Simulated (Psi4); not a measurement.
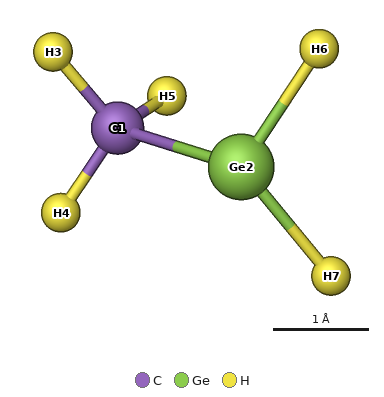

*The structure as given in the input (ball-and-stick view, seen at a tilt; atoms are numbered from 1 in the order of the input). Sticks mark near contacts.*

Bond lengths as drawn: C–Ge 1.97 Å, C–H 1.10 Å and Ge–H 1.54 Å.

# Frequency calculation of CH₅Ge (part 1 of 2)

System: CH₅Ge, multiplicity 2, SMILES [CH3][GeH2].
Method: MP2/cc-pVDZ, UHF (Psi4 1.11).

The geometry was optimised with mp2/cc-pVDZ (4 decimals).

**The input (run_ase.py)**
```python
import numpy as np
from ase.calculators.psi4 import Psi4
from ase.io import read
from ase.vibrations import Vibrations

atoms = read('ch5ge.sdf')
calc = Psi4(atoms=atoms, method='mp2', basis='cc-pVDZ', memory='1600MB', num_threads=1, charge=0, multiplicity=2, label='psi4-calc', reference='uhf')
calc.psi4.set_options({'freeze_core': 'true', 'df_basis_scf': 'def2-universal-jkfit'})
atoms.calc = calc

vib = Vibrations(atoms, delta=0.005)
vib.run()
vib.summary()
```

**File ch5ge.sdf**
```

     RDKit          3D

  7  6  0  0  0  0  0  0  0  0999 V2000
   -0.2219   -0.9029   -0.2171 C   0  0  0  0  0  0  0  0  0  0  0  0
    0.4323    0.7329    0.6621 Ge  0  0  0  0  0  3  0  0  0  0  0  0
   -1.1179   -1.2774    0.3045 H   0  0  0  0  0  0  0  0  0  0  0  0
    0.5500   -1.6892   -0.2061 H   0  0  0  0  0  0  0  0  0  0  0  0
   -0.4897   -0.6957   -1.2674 H   0  0  0  0  0  0  0  0  0  0  0  0
   -0.6475    1.8328    0.6900 H   0  0  0  0  0  0  0  0  0  0  0  0
    1.7127    1.2695   -0.0062 H   0  0  0  0  0  0  0  0  0  0  0  0
  2  1  1  0
  3  1  1  0
  4  1  1  0
  5  1  1  0
  6  2  1  0
  7  2  1  0
M  RAD  1   2   2
M  END
$$$$
```

Run on 1 thread of Intel Xeon (Granite Rapids), 32 GiB of memory available, shared host.

Launched with:
```bash
python run_ase.py
```

**The program's output**
```
gradient() will perform analytic gradient computation.
    For method 'MP2', SCF Algorithm Type (re)set to DISK_DF.

   => Loading Basis Set <=

    Name: CC-PVDZ
    Role: ORBITAL
    Keyword: BASIS

         ---------------------------------------------------------
                                   SCF
                              UHF Reference
                        1 Threads,   1525 MiB Core
         ---------------------------------------------------------

  ==> Geometry <==

    Molecular point group: c1
    Full point group: C1

    Geometry (in Angstrom), charge = 0, multiplicity = 2:

       Center              X                  Y                   Z               Mass
    ------------   -----------------  -----------------  -----------------  -----------------
         C           -0.544029364954    -1.373189211763    -0.721210614653    12.000000000000
         GE           0.110170635046     0.262610788237     0.157989385347    73.921177761000
         H           -1.440029364954    -1.747689211763    -0.199610614653     1.007825032230
         H            0.227870635046    -2.159489211763    -0.710210614653     1.007825032230
         H           -0.811829364954    -1.165989211763    -1.771510614653     1.007825032230
         H           -0.969629364954     1.362510788237     0.185889385347     1.007825032230
         H            1.390570635046     0.799210788237    -0.505310614653     1.007825032230

  Running in c1 symmetry.

  Rotational constants: A =      2.30826  B =      0.29677  C =      0.28498 [cm^-1]
  Rotational constants: A =  69199.86421  B =   8896.80522  C =   8543.47162 [MHz]
  Nuclear repulsion =  106.210170486088487

  Charge       = 0
  Multiplicity = 2
  Electrons    = 43
  Nalpha       = 22
  Nbeta        = 21

  ==> Algorithm <==

  SCF Algorithm Type is DISK_DF.
  DIIS enabled.
  MOM disabled.
  Fractional occupation disabled.
  Guess Type is SAD.
  Energy threshold   = 1.00e-10
  Density threshold  = 1.00e-10
  Integral threshold = 1.00e-12

  ==> Primary Basis <==

  Basis Set: CC-PVDZ
    Blend: CC-PVDZ
    Number of shells: 32
    Number of basis functions: 66
    Number of Cartesian functions: 69
    Spherical Harmonics?: true
    Max angular momentum: 2

   => Loading Basis Set <=

    Name: DEF2-UNIVERSAL-JKFIT
    Role: JKFIT
    Keyword: DF_BASIS_SCF

  ==> Integral Setup <==

  ==> DiskDFJK: Density-Fitted J/K Matrices <==

    J tasked:                  Yes
    K tasked:                  Yes
    wK tasked:                  No
    Integrals threads:           1
    Memory [MiB]:             1144
    Algorithm:                Core
    Integral Cache:           SAVE
    Schwarz Cutoff:          1E-12
    Fitting Condition:       1E-10

   => Auxiliary Basis Set <=

  Basis Set: DEF2-UNIVERSAL-JKFIT
    Blend: DEF2-UNIVERSAL-JKFIT
    Number of shells: 115
    Number of basis functions: 431
    Number of Cartesian functions: 560
    Spherical Harmonics?: true
    Max angular momentum: 5

  Minimum eigenvalue in the overlap matrix is 1.3718244603E-02.
  Reciprocal condition number of the overlap matrix is 2.7824516433E-03.
    Using symmetric orthogonalization.

  ==> Pre-Iterations <==

  SCF Guess: Superposition of Atomic Densities via on-the-fly atomic UHF (no occupation information).

   -------------------------
    Irrep   Nso     Nmo
   -------------------------
     A         66      66
   -------------------------
    Total      66      66
   -------------------------

  ==> Iterations <==

                           Total Energy        Delta E     RMS |[F,P]|

   @DF-UHF iter SAD: -2111.43953379710547   -2.11144e+03   0.00000e+00
   @DF-UHF iter   1: -2115.47309210449930   -4.03356e+00   1.59814e-02 ADIIS/DIIS
   @DF-UHF iter   2: -2116.02568343298435   -5.52591e-01   5.45652e-03 ADIIS/DIIS
   @DF-UHF iter   3: -2116.07522690901214   -4.95435e-02   5.54523e-04 ADIIS/DIIS
   @DF-UHF iter   4: -2116.07725229128027   -2.02538e-03   1.54127e-04 ADIIS/DIIS
   @DF-UHF iter   5: -2116.07747678371834   -2.24492e-04   4.31252e-05 DIIS
   @DF-UHF iter   6: -2116.07749668927590   -1.99056e-05   1.17677e-05 DIIS
   @DF-UHF iter   7: -2116.07749807738310   -1.38811e-06   4.15304e-06 DIIS
   @DF-UHF iter   8: -2116.07749820612025   -1.28737e-07   1.63330e-06 DIIS
   @DF-UHF iter   9: -2116.07749822733331   -2.12131e-08   7.74272e-07 DIIS
   @DF-UHF iter  10: -2116.07749823377299   -6.43968e-09   3.89158e-07 DIIS
   @DF-UHF iter  11: -2116.07749823591666   -2.14368e-09   1.17128e-07 DIIS
   @DF-UHF iter  12: -2116.07749823608037   -1.63709e-10   3.05941e-08 DIIS
   @DF-UHF iter  13: -2116.07749823608719   -6.82121e-12   1.13728e-08 DIIS
   @DF-UHF iter  14: -2116.07749823608992   -2.72848e-12   4.57569e-09 DIIS
   @DF-UHF iter  15: -2116.07749823608856    1.36424e-12   1.56392e-09 DIIS
   @DF-UHF iter  16: -2116.07749823608765    9.09495e-13   4.98139e-10 DIIS
   @DF-UHF iter  17: -2116.07749823608856   -9.09495e-13   1.88112e-10 DIIS
   @DF-UHF iter  18: -2116.07749823608992   -1.36424e-12   8.63676e-11 DIIS
  Energy and wave function converged.

  ==> Post-Iterations <==

   @Spin Contamination Metric:   3.650321170E-03
   @S^2 Expected:                7.500000000E-01
   @S^2 Observed:                7.536503212E-01
   @S   Expected:                5.000000000E-01
   @S   Observed:                5.000000000E-01

    Orbital Energies [Eh]
    ---------------------

    Alpha Occupied:

       1A   -405.281561     2A    -52.183324     3A    -46.274062
       4A    -46.271208     5A    -46.271053     6A    -11.232752
       7A     -7.201975     8A     -5.180525     9A     -5.173666
      10A     -5.173259    11A     -1.642305    12A     -1.641874
      13A     -1.641652    14A     -1.638005    15A     -1.637689
      16A     -0.943690    17A     -0.702004    18A     -0.562029
      19A     -0.560483    20A     -0.462071    21A     -0.443294
      22A     -0.311927

    Alpha Virtual:

      23A      0.153234    24A      0.186005    25A      0.194704
      26A      0.234479    27A      0.252868    28A      0.253881
      29A      0.411569    30A      0.424179    31A      0.447152
      32A      0.489724    33A      0.513444    34A      0.514985
      35A      0.632159    36A      0.636394    37A      0.690768
      38A      0.746311    39A      0.749106    40A      0.782261
      41A      0.869865    42A      0.880306    43A      0.935814
      44A      1.089132    45A      1.099640    46A      1.278104
      47A      1.289800    48A      1.348137    49A      1.569336
      50A      1.669776    51A      1.693375    52A      1.723299
      53A      1.814935    54A      1.850030    55A      1.896218
      56A      1.907056    57A      1.998457    58A      2.011263
      59A      2.102510    60A      2.213319    61A      2.215425
      62A      2.396995    63A      2.412216    64A      2.723329
      65A      2.766865    66A      2.769876

    Beta Occupied:

       1A   -405.279234     2A    -52.181746     3A    -46.270573
       4A    -46.270412     5A    -46.269661     6A    -11.232176
       7A     -7.196396     8A     -5.172325     9A     -5.171949
      10A     -5.167882    11A     -1.639470    12A     -1.638931
      13A     -1.636524    14A     -1.635329    15A     -1.635255
      16A     -0.937404    17A     -0.655670    18A     -0.559907
      19A     -0.551157    20A     -0.451598    21A     -0.432769

    Beta Virtual:

      22A      0.054935    23A      0.167689    24A      0.209416
      25A      0.213991    26A      0.244645    27A      0.254848
      28A      0.256627    29A      0.429777    30A      0.443185
      31A      0.489825    32A      0.517294    33A      0.540897
      34A      0.546786    35A      0.651247    36A      0.657581
      37A      0.711394    38A      0.757444    39A      0.762547
      40A      0.807604    41A      0.870882    42A      0.886576
      43A      0.938801    44A      1.099458    45A      1.107374
      46A      1.282195    47A      1.298887    48A      1.350542
      49A      1.576723    50A      1.670802    51A      1.699525
      52A      1.728651    53A      1.819807    54A      1.852895
      55A      1.898655    56A      1.908062    57A      2.002936
      58A      2.014669    59A      2.107131    60A      2.215115
      61A      2.220498    62A      2.397984    63A      2.413588
      64A      2.724536    65A      2.768256    66A      2.770490

    Final Occupation by Irrep:
              A
    DOCC [    21 ]
    SOCC [     1 ]
    NA   [    22 ]
    NB   [    21 ]

  @DF-UHF Final Energy: -2116.07749823608992

   => Energetics <=

    Nuclear Repulsion Energy =            106.2101704860884865
    One-Electron Energy =               -3160.1585593049417184
    Two-Electron Energy =                 937.8708905827636499
    Total Energy =                      -2116.0774982360899230

  UHF NO Occupations:
  HONO-2 :   20  A 1.9998384
  HONO-1 :   21  A 1.9985895
  HONO-0 :   22  A 1.0000000
  LUNO+0 :   23  A 0.0014105
  LUNO+1 :   24  A 0.0001616
  LUNO+2 :   25  A 0.0001522
  LUNO+3 :   26  A 0.0000681

Computation Completed

Properties will be evaluated at   0.000000,   0.000000,   0.000000 [a0]

Properties computed using the SCF density matrix

 Multipole Moments:

 ------------------------------------------------------------------------------------
     Multipole            Electronic (a.u.)      Nuclear  (a.u.)        Total (a.u.)
 ------------------------------------------------------------------------------------

 L = 1.  Multiply by 2.5417464519 to convert [e a0] to [Debye]
 Dipole X            :          2.4500563           -2.5355640           -0.0855077
 Dipole Y            :          4.9298827           -5.1911459           -0.2612632
 Dipole Z            :          4.2113706           -4.2941313           -0.0827607
 Magnitude           :                                                    0.2870877

 ------------------------------------------------------------------------------------

	total time  =          1 seconds =       0.02 minutes
  Constructing Basis Sets for DFOCC...

   => Loading Basis Set <=

    Name: DEF2-UNIVERSAL-JKFIT
    Role: JKFIT
    Keyword: DF_BASIS_SCF

   => Loading Basis Set <=

    Name: (CC-PVDZ AUX)
    Role: RIFIT
    Keyword: DF_BASIS_CC
```

Cost: the Psi4 run behind this (7 atoms in its input) took 2.4 min on one thread of Intel Xeon 6975P-C (Granite Rapids). The machine was shared with other jobs, which can slow a run.
